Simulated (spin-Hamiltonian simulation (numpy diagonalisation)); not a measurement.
# Energy levels of Mn²⁺ in a magnetic field

Levels of a spin Hamiltonian for Mn²⁺ with the field along z. Spin S = 5/2; g = 2.0090, 2.0099 and 2.0109 along x, y and z; no zero-field splitting.

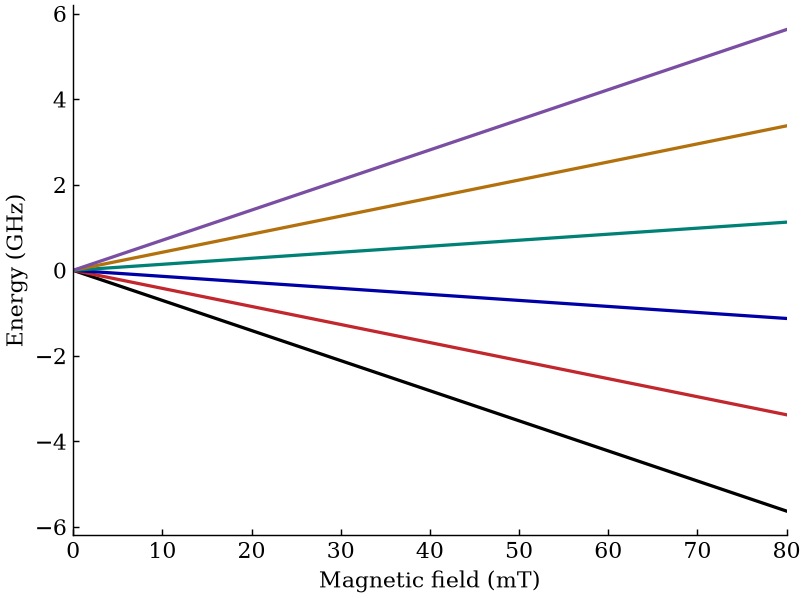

The diagram has 6 levels: 2S + 1 = 6 for the electron spin; the nucleus is left out. At zero field they coincide. No allowed transition of 9.4 GHz occurs in this range of field.

Unless a measurement is named, the values are calculated.
